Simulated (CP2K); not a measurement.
## Near-edge X-ray absorption of sulfuryl fluoride by TDDFT

Aim: the absorption lines of gas-phase sulfuryl fluoride (S L₂,₃ and F K edges), atom by atom, and how they depend on functional, basis and the core-level correction.

Program: CP2K 2026.2. Level of theory: linear-response TDDFT with core-valence separation, all-electron GAPW. Results are calculated unless marked as measured.

### 1. Set-up

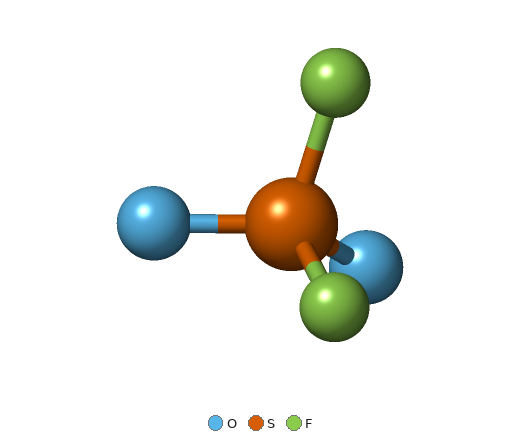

The starting structure, seen tilted (oxygen blue, sulfur orange, fluorine green).

Bond lengths: O1–S2 1.447 Å, S2–O3 1.447 Å, S2–F4 1.589 Å, S2–F5 1.589 Å. Angles: O1–S2–O3 123.4°, O1–S2–F4 106.5°, O1–S2–F5 106.5°, O3–S2–F4 106.5°, O3–S2–F5 106.5°, F4–S2–F5 106.3°.

### 2. Geometry

The start structure is a rough guess, built from the bonding pattern.

run.inp reads:

```
&GLOBAL
  PROJECT mol
  RUN_TYPE GEO_OPT
  PRINT_LEVEL LOW
  PREFERRED_DIAG_LIBRARY SCALAPACK
&END GLOBAL
&MOTION
  &GEO_OPT
    OPTIMIZER BFGS
    MAX_ITER 60
    MAX_FORCE 6.0E-4
    MAX_DR 6.0E-3
    RMS_DR 3.0E-3
  &END GEO_OPT
&END MOTION
&FORCE_EVAL
  &DFT
    BASIS_SET_FILE_NAME BASIS_MOLOPT_UZH
    POTENTIAL_FILE_NAME POTENTIAL_UZH
    CHARGE 0
    &MGRID
      CUTOFF 320
      REL_CUTOFF 40
    &END MGRID
    &SCF
      EPS_SCF 1.0E-6
      MAX_SCF 60
    &END SCF
    &XC
      &XC_FUNCTIONAL PBE
      &END XC_FUNCTIONAL
    &END XC
  &END DFT
  &SUBSYS
    &CELL
      ABC 10 10 10
      PERIODIC XYZ
    &END CELL
    &TOPOLOGY
      &CENTER_COORDINATES
      &END CENTER_COORDINATES
    &END TOPOLOGY
    &COORD
      O    -0.228900   -1.082700   -1.013000
      S    -0.039000   -0.095800    0.027500
      O    -0.348100   -0.336300    1.420000
      F    -0.875200    1.184300   -0.406200
      F     1.491100    0.330500   -0.028300
    &END COORD
    &KIND O
      BASIS_SET TZV2P-MOLOPT-PBE-GTH-q6
      POTENTIAL GTH-PBE-q6
    &END KIND
    &KIND S
      BASIS_SET TZV2P-MOLOPT-PBE-GTH-q6
      POTENTIAL GTH-PBE-q6
    &END KIND
    &KIND F
      BASIS_SET TZV2P-MOLOPT-PBE-GTH-q7
      POTENTIAL GTH-PBE-q7
    &END KIND
  &END SUBSYS
&END FORCE_EVAL
```

Command:

```bash
> OMP_NUM_THREADS=2 cp2k.psmp -i run.inp -o run.out
```

Numbers of over 12 decimals in the logs are rounded to 6 here.

Log:

```text
 [... set-up and first SCF ...]
    15 DIIS/Diag.  0.63E-06    0.4     0.00000075       -90.7391428477 -6.86E-12
  *** SCF run converged in    15 steps ***
  Electronic density on regular grids:        -32.0000007736       -0.0000007736
  Core density on regular grids:               31.9999999989       -0.0000000011
  Total charge density on r-space grids:       -0.0000007747
  Total charge density g-space grids:          -0.0000007747
  Overlap energy of the core charge distribution:               4.96964e-07
[...]
Total charge density on r-space grids:       -0.0000027576
  Total charge density g-space grids:          -0.0000027576
  Overlap energy of the core charge distribution:               8.7847e-07
  Self energy of the core charge distribution:               -235.962829
  Core Hamiltonian energy:                                     65.567417
  Hartree energy:                                              98.350374
  Exchange-correlation energy:                                -18.702175
  Total energy:                                               -90.747212
 ENERGY| Total FORCE_EVAL ( QS ) energy [hartree]            -90.747212
```

It took 76 s on 2 threads of Arm Neoverse V1, shared host; peak memory 0.57 GiB; 2.3 min of CPU time.

The optimisation converged. Bond lengths (Å): O1–S2 1.421, S2–O3 1.423, S2–F4 1.576, S2–F5 1.570.

### 3. S L₂,₃ edge, PBEh(45%), aug-cc-pVTZ

One atom of each bonding pattern is excited: S2 (bonded to 2 F and 2 O).

run.inp reads:

```
&GLOBAL
  PROJECT mol
  RUN_TYPE ENERGY
  PRINT_LEVEL LOW
  PREFERRED_DIAG_LIBRARY SCALAPACK
&END GLOBAL
&FORCE_EVAL
  &DFT
    BASIS_SET_FILE_NAME EMSL_BASIS_SETS
    POTENTIAL_FILE_NAME POTENTIAL
    AUTO_BASIS RI_XAS MEDIUM
    CHARGE 0
    &MGRID
      CUTOFF 300
      REL_CUTOFF 50
      NGRIDS 5
    &END MGRID
    &QS
      METHOD GAPW
    &END QS
    &POISSON
      PERIODIC NONE
      PSOLVER WAVELET
    &END POISSON
    &SCF
      SCF_GUESS ATOMIC
      EPS_SCF 1.0E-07
      MAX_SCF 60
    &END SCF
    &RELATIVISTIC
      METHOD ZORA
      ZORA_TYPE MP
      TRANSFORMATION ATOM
    &END RELATIVISTIC
    &XC
      &XC_FUNCTIONAL
        &HYB_GGA_XC_PBEH
          _BETA 0.45
        &END HYB_GGA_XC_PBEH
      &END XC_FUNCTIONAL
      &HF
        FRACTION 0.45
        &MEMORY
          MAX_MEMORY 3000
        &END MEMORY
      &END HF
    &END XC
    &XAS_TDP
      &DONOR_STATES
        DEFINE_EXCITED BY_INDEX
        ATOM_LIST 2
        STATE_TYPES 2p
        N_SEARCH 9
        LOCALIZE
      &END DONOR_STATES
      TAMM_DANCOFF T
      N_EXCITED 16
      EXCITATIONS RCS_SINGLET
      EXCITATIONS RCS_TRIPLET
      SOC
      GRID S 150 200
      &KERNEL
        RI_REGION 3
        &XC_FUNCTIONAL
          &HYB_GGA_XC_PBEH
            _BETA 0.45
          &END HYB_GGA_XC_PBEH
        &END XC_FUNCTIONAL
        &EXACT_EXCHANGE
          FRACTION 0.45
        &END EXACT_EXCHANGE
      &END KERNEL
    &END XAS_TDP
    &LOCALIZE
    &END LOCALIZE
  &END DFT
  &SUBSYS
    &CELL
      ABC 11 11 11
      PERIODIC NONE
    &END CELL
    &TOPOLOGY
      &CENTER_COORDINATES
      &END CENTER_COORDINATES
    &END TOPOLOGY
    &COORD
      O    -0.233557   -1.107589   -0.982988
      S    -0.057993   -0.143995    0.046051
      O    -0.323162   -0.358264    1.427543
      F    -0.782573    1.182343   -0.399191
      F     1.397284    0.427505   -0.091415
    &END COORD
    &KIND O
      BASIS_SET aug-cc-pVTZ
      POTENTIAL ALL
    &END KIND
    &KIND S
      BASIS_SET aug-cc-pVTZ
      POTENTIAL ALL
    &END KIND
    &KIND F
      BASIS_SET aug-cc-pVTZ
      POTENTIAL ALL
    &END KIND
  &END SUBSYS
&END FORCE_EVAL
```

Log:

```text
[banner, memory and clock lines left out]
 [... set-up lines ...]
 [... banner ...]
 TOTAL NUMBERS AND MAXIMUM NUMBERS
  Total number of            - Atomic kinds:                                   3
                             - Atoms:                                          5
                             - Shell sets:                                    65
                             - Shells:                                        72
                             - Primitive Cartesian functions:                119
                             - Cartesian basis functions:                    279
                             - Spherical basis functions:                    234
  Maximum angular momentum of the orbital basis functions:                     3
 SCF PARAMETERS         Density guess:                                    ATOMIC
                        max_scf:                                              60
                        max_scf_history:                                       0
                        max_diis:                                              4
                        eps_scf:                                        1.00E-07
                        eps_scf_history:                                0.00E+00
                        eps_diis:                                       1.00E-01
                        eps_eigval:                                     1.00E-05
                        level_shift [a.u.]:                             0.000000
                        Mixing method:                           DIRECT_P_MIXING
                        No outer SCF
 Extrapolation method: initial_guess
 Number of electrons:                                                         50
 Number of occupied orbitals:                                                 25
 Number of molecular orbitals:                                                25
 Number of orbital functions:                                                234
 Number of independent orbital functions:                                    234
 SCF WAVEFUNCTION OPTIMIZATION
  Step     Update method      Time    Convergence         Total energy    Change
     1 P_Mix/Diag. 0.40E+00   31.0     0.50133681      -751.2034973956 -7.51E+02
     2 P_Mix/Diag. 0.40E+00    2.8     0.30548451      -750.5580916696  6.45E-01
     3 P_Mix/Diag. 0.40E+00    2.7     0.17886449      -750.2369845091  3.21E-01
     4 P_Mix/Diag. 0.40E+00    2.7     0.10440301      -750.0709882441  1.66E-01
     5 P_Mix/Diag. 0.40E+00    2.7     0.06106398      -749.9812987192  8.97E-02
     6 DIIS/Diag.  0.33E-02    2.7     0.03956539      -749.9311584611  5.01E-02
     7 DIIS/Diag.  0.56E-03    2.8     0.00041425      -749.8614095079  6.97E-02
     8 DIIS/Diag.  0.20E-03    2.8     0.00024859      -749.8614105077 -1.00E-06
     9 DIIS/Diag.  0.21E-03    2.8     0.00015605      -749.8614106240 -1.16E-07
    10 DIIS/Diag.  0.87E-04    2.8     0.00005165      -749.8614106645 -4.06E-08
    11 DIIS/Diag.  0.12E-04    2.8     0.00000228      -749.8614106754 -1.09E-08
    12 DIIS/Diag.  0.56E-05    2.7     0.00000115      -749.8614106755 -7.98E-11
    13 DIIS/Diag.  0.25E-05    2.7     0.00000035      -749.8614106755 -1.52E-11
    14 DIIS/Diag.  0.14E-05    2.8     0.00000021      -749.8614106755 -3.75E-12
    15 DIIS/Diag.  0.53E-06    2.7     0.00000011      -749.8614106755 -3.41E-13
    16 DIIS/Diag.  0.15E-06    2.7     0.00000002      -749.8614106755 -1.36E-12
  *** SCF run converged in    16 steps ***
  Electronic density on regular grids:        -33.0622342051       16.9377657949
  Core density on regular grids:               50.0000000000        0.0000000000
  Hard and soft densities (Lebedev):         -146.6345500590     -129.6967842814
  Total Rho_soft + Rho1_hard - Rho1_soft      -49.9999999828
  Total charge density (r-space):               0.0000000172
  Total Rho_soft + Rho0_soft (g-space):        -0.0000003857
  Overlap energy of the core charge distribution:               3.44023e-06
  Self energy of the core charge distribution:               -526.890512
  Core Hamiltonian energy:                                   -252.236638
  Hartree energy:                                              80.799823
  Exchange-correlation energy:                                -11.193777
  Hartree-Fock Exchange energy:                               -27.792887
  GAPW| Exc from hard and soft atomic rho1:                   -24.548551
  GAPW| local Eh = 1 center integrals:                         12.001128
  Total energy:                                              -749.861411
  !===========================================================================!
  !                              XAS TDP                                      !
  !    Starting TDDFPT driven X-rays absorption spectroscopy calculations     !
  !===========================================================================!
  # Create and initialize the XAS_TDP environment
 LOCALIZE| The spread relative to a set of orbitals is computed
 LOCALIZE| Orbitals to be localized: Those with index between          1 and        9
 LOCALIZE| Spread defined by the Berry phase operator
 LOCALIZE| Optimal unitary transformation generated by Jacobi algorithm
  XAS_TDP| Reference calculation: Restricted Closed-Shell Kohn-Sham
  XAS_TDP| Tamm-Dancoff Approximation (TDA): On
  XAS_TDP| Transition Dipole Representation: VELOCITY
  XAS_TDP| EPS_PGF_XAS: 1.0E-05 (= EPS_PGF_ORB)
  XAS_TDP| EPS_FILTER: 1.0E-10
  XAS_TDP| Radial Grid(s) Info: Kind,  na,  nr
                                   S, 150, 200
  XAS_TDP| RI Region's Radius:  3.00 Ang
  XAS_TDP| XC Kernel Functional(s) used for the kernel:
 [... set-up lines ...]
  XAS_TDP| Exact Exchange Kernel: Yes
  EXACT_EXCHANGE| Scale: 0.450
  EXACT_EXCHANGE| Potential : Coulomb
  EXACT_EXCHANGE| EPS_SCREENING: 1.0E-08
  XAS_TDP| Overlap matrix occupation:  1.00
  # Localizing core orbitals for better identification
    Spread Functional     sum_in -w_i ln(|z_in|^2)    sum_in w_i(1-|z_in|^2)
                          sum_in w_i(1-|z_in|^2)/n
    Initial Spread (Berry) :                 1.2060313870        1.2015094552
                                             0.1335010506
    Localization by iterative Jacobi rotation
    Localization  for spin   1 converged in    447 iterations
    Spread Functional     sum_in -w_i ln(|z_in|^2)    sum_in w_i(1-|z_in|^2)
                          sum_in w_i(1-|z_in|^2)/n
    Total Spread (Berry) :                   0.9957863434        0.9932412353
                                             0.1103601373
  # Diagonalize localized MOs wrt the KS matrix in the subspace of each excited
    atom for better donor state identification.
  # Assign the relevant subset of the    9  lowest energy MOs to excited atoms
                    Associated    Associated        Distance to   MO spread (Ang^2)
  Spin  MO index    atom index     atom kind    MO center (Ang)   -w_i ln(|z_ij|^2)
     1         1             2             S          1.630E-06           3.559E-03
     1         6             2             S          2.093E-03           7.573E-02
     1         7             2             S          2.592E-04           6.805E-02
     1         8             2             S          1.822E-03           6.816E-02
     1         9             2             S          1.977E-04           6.835E-02
  # Integrating the xc kernel on the atomic grids ...
      Excited atom, natoms in RI_REGION:
                 2                    5
  # Computing the RI 3-center Coulomb integrals ...
  # Computing the RI 3-center Exchange integrals for batch    1(/   1) of 1 atoms of kind: S
  # Start of calculations for donor state of type 2p for atom   2 of kind S
    The following localized MO(s) have been associated with the donor state(s)
    based on the overlap with the components of a minimal STO basis:
                                             Spin   MO index     overlap(sum)
                                                1          7          1.52225
                                                1          8          1.39177
                                                1          9          1.30616
    The next best overlap for spin 1 is 0.01121 for MO with index    6
    Mulliken population analysis retricted to the associated MO(s) yields:
                                                  Spin  MO index     charge
                                                     1         7      1.012
                                                     1         8      1.018
                                                     1         9      1.025
    Calculations done:
    First singlet XAS excitation energy (eV):                169.356724
    First triplet XAS excitation energy (eV):                168.751030
    First SOC XAS excitation energy (eV):                    168.376239
  !===========================================================================!
  !     End of TDDFPT driven X-rays absorption spectroscopy calculations      !
  !===========================================================================!
 ENERGY| Total FORCE_EVAL ( QS ) energy [hartree]           -749.861411
```

Wall time 89 s (2 threads); peak memory 3 GiB.

234 basis functions. The leading line of an atom is its first one with 35 % of the strongest within 2.5 eV of its lowest line over the strength cut. The first lines with a strength over 0.0003, states within 0.01 eV together:

```csv
atom,energy (eV),states,"strength, one atom"
S2 (bonded to 2 F and 2 O),168.49,1,0.0003
,168.81,2,0.0093
,168.91,1,0.0060
,168.97,2,0.0008
,169.07,2,0.0006
,169.29,1,0.0006
,169.58,1,0.0008
```

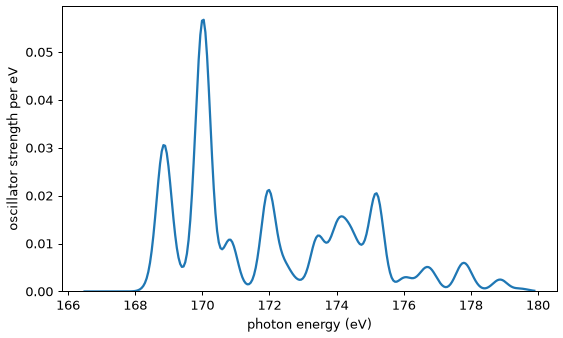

The S L₂,₃ spectrum of all atoms, Gaussian full width 0.5 eV.

### 4. GW2X correction, S L₂,₃ edge

Changed: GW2X switched on. The orbitals of the earlier run with this functional and basis are copied in, so most of the SCF is skipped.

run.inp, as its differences from that of step 3:

```diff
@@ -25,3 +25,3 @@
     &SCF
-      SCF_GUESS ATOMIC
+      SCF_GUESS RESTART
       EPS_SCF 1.0E-07
@@ -72,2 +72,4 @@
       &END KERNEL
+      &GW2X
+      &END GW2X
     &END XAS_TDP
```

Log:

```text
 [... SCF ...]
 Total energy:                                              -749.861411
 [...]
  # Start of calculations for donor state of type 2p for atom   2 of kind S
    The following localized MO(s) have been associated with the donor state(s)
    based on the overlap with the components of a minimal STO basis:
                                             Spin   MO index     overlap(sum)
                                                1          7          1.52225
                                                1          8          1.39177
                                                1          9          1.30616
    The next best overlap for spin 1 is 0.01121 for MO with index    6
    Mulliken population analysis retricted to the associated MO(s) yields:
                                                  Spin  MO index     charge
                                                     1         7      1.012
                                                     1         8      1.018
                                                     1         9      1.025
    - GW2X correction for donor MO with spin  1 and MO index    7:
                             iteration                convergence (eV)
                                     1                       10.317803
                                     2                        0.503049
                                     3                        0.122160
                                     4                        0.089977
[...]
Final GW2X shift for this donor MO (eV):   2.197641
    - GW2X correction for donor MO with spin  1 and MO index    8:
                             iteration                convergence (eV)
[...]
Final GW2X shift for this donor MO (eV):   2.201935
    - GW2X correction for donor MO with spin  1 and MO index    9:
                             iteration                convergence (eV)
[...]
4                        0.045653
                                     5                        0.008683
      Final GW2X shift for this donor MO (eV):   2.105701
    Calculations done:
    First singlet XAS excitation energy (eV):                171.462443
    First triplet XAS excitation energy (eV):                170.856969
    First SOC XAS excitation energy (eV):                    170.520817
    Ionization potentials for XPS (GW2X + SOC):              178.604229
                                                             177.480804
                                                             177.301531
  !===========================================================================!
  !     End of TDDFPT driven X-rays absorption spectroscopy calculations      !
  !===========================================================================!
 ENERGY| Total FORCE_EVAL ( QS ) energy [hartree]           -748.088166
```

It took 52 s on 2 threads; peak memory 3.4 GiB.

The closing ENERGY line (-748.088 Ha) differs from the SCF total energy (-749.861 Ha); it is printed after the GW2X step and isn't used here.

The lowest line over the strength cut lies at 170.61 eV, against 168.49 eV (PBEh(45%), aug-cc-pVTZ).

Core ionisation energies at this level: S2 177.30/177.48/178.60 eV; the 2p½ level lies 1.21 eV above the 2p3/2 pair.

[end of part 1 of 3]

[Banner, clock and machine lines of the logs are left out without a mark of their own.]

[Logs are printed without paths, hosts, clocks, repeated set-up lines and the standing remarks that a program may print on its own settings, such as how far it seeks lower states.]

[Hosts, paths, dates, database ids (printed as entryN), source tags and the programs' standing remarks are cut or masked in the printed files.]
